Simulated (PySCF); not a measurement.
## C$_{2}$H$_{7}$P: polarizability calculation

C$_{2}$H$_{7}$P (dimethylphosphine), SMILES CPC, computed with HF/def2-SVP, RHF (PySCF 2.14.0).

The geometry comes from this level: PBE0-D4/def2-TZVP.

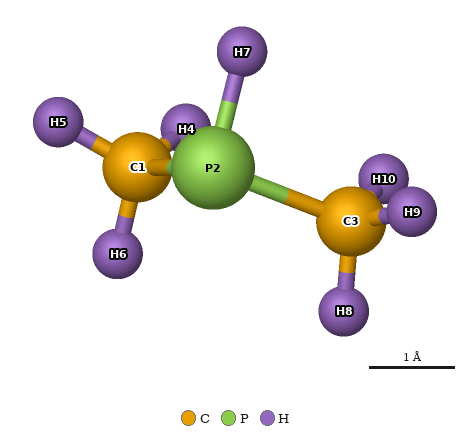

**Figure 1.** The structure as given in the input (ball-and-stick view, seen at a tilt; atoms are numbered from 1 in the order of the input).

**Results in brief**

- outcome: converged
- total energy: −420.381631 hartree
- basis functions: 81
- HOMO: −9.31 eV
- LUMO: 4.39 eV
- dipole moment: 1.26 D
- hardware: 1 thread of Arm Neoverse V2, 24 GiB of memory available, shared host
- wall time: 20 s
- peak memory: 0.15 GiB

**Input file (run.py)**
```python
# dimethylphosphine
import numpy
from pyscf import gto, scf
from pyscf.prop.polarizability import rhf

mol = gto.M(
    atom='''
C       -0.939890       0.562750      -0.912230
P        0.641740       0.851990      -0.010090
C        0.649850      -0.610720       1.112180
H       -1.045210      -0.461770      -1.274720
H       -1.003490       1.248870      -1.759000
H       -1.773550       0.787080      -0.243020
H        1.509100       0.316840      -1.001430
H       -0.090800      -0.454900       1.899770
H        1.627440      -0.693200       1.591080
H        0.424820      -1.546950       0.597430
''',
    basis='def2-svp',
    max_memory=1860,
    verbose=3,
)

mf = scf.RHF(mol)
mf.conv_tol = 1e-08
mf.kernel()

e_tot = mf.e_tot
print('E = %.10f Eh' % e_tot)
pol = rhf.Polarizability(mf)
alpha = pol.polarizability()
print('isotropic polarizability %.4f bohr^3' % (numpy.trace(alpha) / 3))
alpha_w = pol.polarizability_with_freq(freq=0.0774)
beta = pol.hyper_polarizability()
```

Command:
```bash
OMP_NUM_THREADS=1 python run.py
```

**Log**
```
converged SCF energy = -420.381631265241
E = -420.3816312652 Eh
isotropic polarizability 43.0090 bohr^3
```

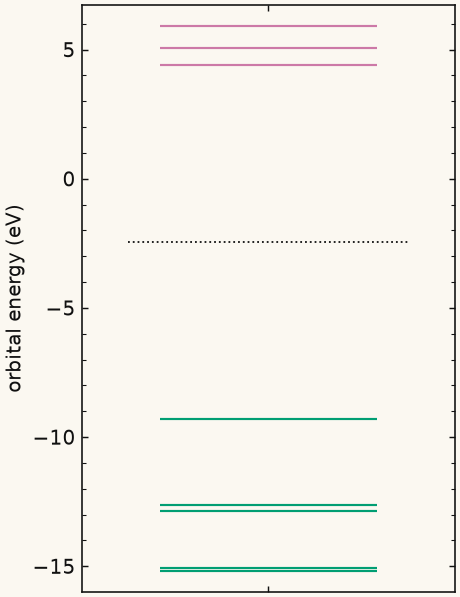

**Figure 2.** Orbital energies near the frontier; the dotted line parts filled from empty levels, and levels within 0.02 eV of each other stand side by side. Highest filled −9.31 eV, lowest empty 4.39 eV, 13.70 eV apart.
